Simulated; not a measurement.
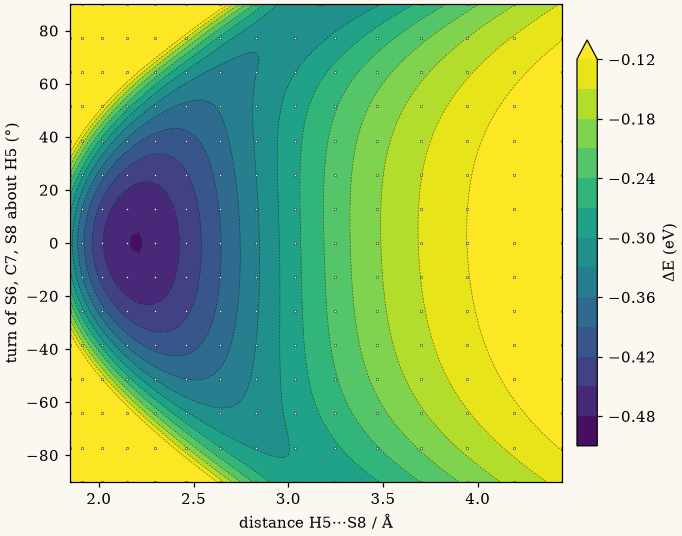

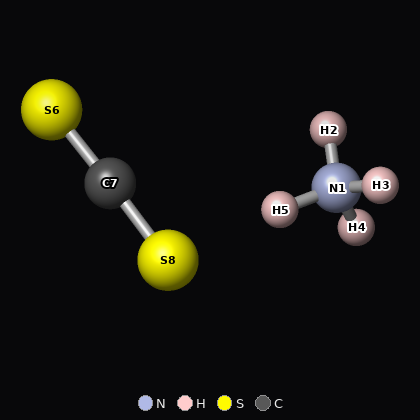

Energy landscape of the pair H₄N···CS₂, charge +1. The turn is about an axis along (−0.92, 0.40, 0.00) in the frame of the relaxed pair, normal to the line between the partners. First axis: distance H5···S8. Second axis: turn of S6, C7, S8 about H5. Grid: 15 × 15 points. Points are written as (first, second). Energies are in eV, from the ion and the molecule far apart, frozen as in the relaxed pair, each in its own basis (no counterpoise correction). These are results of RKS PBE0-D4/def2-SVPD, not measurements.

In the figure: filled contours, dots at the grid points, one colour for all values above the top of the scale. Between grid points the surface is interpolated. The second picture is the structure at the lowest point.

**Summarise what can be read from the map.**

The lowest grid point is at (2.147 Å, 0.0°), −0.48 eV from the ion and the molecule far apart, frozen as in the relaxed pair, each in its own basis (no counterpoise correction). No other kind of well shows on this grid. The highest grid point, (1.846 Å, 90.0°), lies 5.72 eV above the lowest. Round the minimum the two coordinates are nearly uncoupled.

The values on the grid:

| turn of S6, C7, S8 about H5 ↓, distance H5···S8 → | 1.846 | 1.910 | 2.016 | 2.147 | 2.296 | 2.461 | 2.640 | 2.831 | 3.034 | 3.246 | 3.469 | 3.701 | 3.941 | 4.190 | 4.446 |
| --- | --- | --- | --- | --- | --- | --- | --- | --- | --- | --- | --- | --- | --- | --- | --- |
| 90.0 | 5.24 | 4.21 | 2.87 | 1.72 | 0.86 | 0.28 | −0.07 | −0.25 | −0.32 | −0.33 | −0.30 | −0.26 | −0.22 | −0.18 | −0.15 |
| 77.1 | 2.12 | 1.63 | 1.00 | 0.47 | 0.09 | −0.15 | −0.28 | −0.32 | −0.32 | −0.29 | −0.26 | −0.22 | −0.18 | −0.15 | −0.12 |
| 64.3 | 0.81 | 0.55 | 0.23 | −0.04 | −0.21 | −0.31 | −0.34 | −0.33 | −0.30 | −0.26 | −0.22 | −0.19 | −0.15 | −0.13 | −0.10 |
| 51.4 | 0.23 | 0.08 | −0.11 | −0.25 | −0.34 | −0.37 | −0.36 | −0.33 | −0.29 | −0.24 | −0.20 | −0.17 | −0.14 | −0.11 | −0.09 |
| 38.6 | −0.05 | −0.16 | −0.28 | −0.37 | −0.40 | −0.40 | −0.37 | −0.33 | −0.28 | −0.23 | −0.19 | −0.16 | −0.13 | −0.10 | −0.09 |
| 25.7 | −0.21 | −0.29 | −0.38 | −0.43 | −0.44 | −0.42 | −0.38 | −0.33 | −0.28 | −0.23 | −0.19 | −0.15 | −0.12 | −0.10 | −0.08 |
| 12.9 | −0.29 | −0.36 | −0.43 | −0.47 | −0.47 | −0.44 | −0.39 | −0.33 | −0.28 | −0.23 | −0.18 | −0.15 | −0.12 | −0.10 | −0.08 |
| 0.0 | −0.31 | −0.38 | −0.45 | −0.48 | −0.47 | −0.44 | −0.39 | −0.33 | −0.28 | −0.23 | −0.18 | −0.15 | −0.12 | −0.10 | −0.08 |
| −12.9 | −0.29 | −0.36 | −0.43 | −0.47 | −0.47 | −0.44 | −0.39 | −0.33 | −0.28 | −0.23 | −0.18 | −0.15 | −0.12 | −0.10 | −0.08 |
| −25.7 | −0.21 | −0.29 | −0.38 | −0.43 | −0.44 | −0.42 | −0.38 | −0.33 | −0.28 | −0.23 | −0.19 | −0.15 | −0.12 | −0.10 | −0.08 |
| −38.6 | −0.05 | −0.16 | −0.28 | −0.36 | −0.40 | −0.40 | −0.37 | −0.33 | −0.28 | −0.24 | −0.19 | −0.16 | −0.13 | −0.11 | −0.09 |
| −51.4 | 0.20 | 0.06 | −0.12 | −0.25 | −0.33 | −0.36 | −0.35 | −0.32 | −0.28 | −0.24 | −0.20 | −0.17 | −0.14 | −0.11 | −0.09 |
| −64.3 | 0.62 | 0.41 | 0.15 | −0.07 | −0.21 | −0.30 | −0.32 | −0.32 | −0.29 | −0.26 | −0.22 | −0.18 | −0.15 | −0.13 | −0.10 |
| −77.1 | 1.36 | 1.04 | 0.63 | 0.26 | −0.01 | −0.18 | −0.27 | −0.30 | −0.30 | −0.27 | −0.24 | −0.21 | −0.17 | −0.14 | −0.12 |
| −90.0 | 2.76 | 2.25 | 1.56 | 0.92 | 0.43 | 0.08 | −0.14 | −0.25 | −0.29 | −0.29 | −0.27 | −0.24 | −0.20 | −0.17 | −0.14 |

The input of one point:

```yaml
crystal:
  periodic: [false, false, false]
  atoms:
    - { symbol: "N", position_ang: [-0.021674, -0.033948, -1.429797] }
    - { symbol: H, position_ang: [0.382542, 0.907535, -1.422765] }
    - { symbol: H, position_ang: [0.613196, -0.672578, -1.919367] }
    - { symbol: H, position_ang: [-0.924385, -0.012432, -1.914811] }
    - { symbol: H, position_ang: [-0.162242, -0.368165, -0.440641] }
    - { symbol: S, position_ang: [0.577442, 1.293238, 3.136508] }
    - { symbol: C, position_ang: [0.053021, 0.096106, 2.322658] }
    - { symbol: S, position_ang: [-0.49449, -1.154364, 1.529412] }
total_charge: 1
basis:
  gaussian: { orbitals: def2-SVPD }
hamiltonian:
  xc: pbe0
  dispersion: d4
output:
  forces: true
```

Each point was launched as `dft run input.yaml --threads 1 --pin off --max-ram 2560MiB --backend cpu --events-out ev --progress --plain --runs-dir out`. Time for the 225 points that were run: 36 min on 1 thread of Arm Neoverse N1, on a shared host.
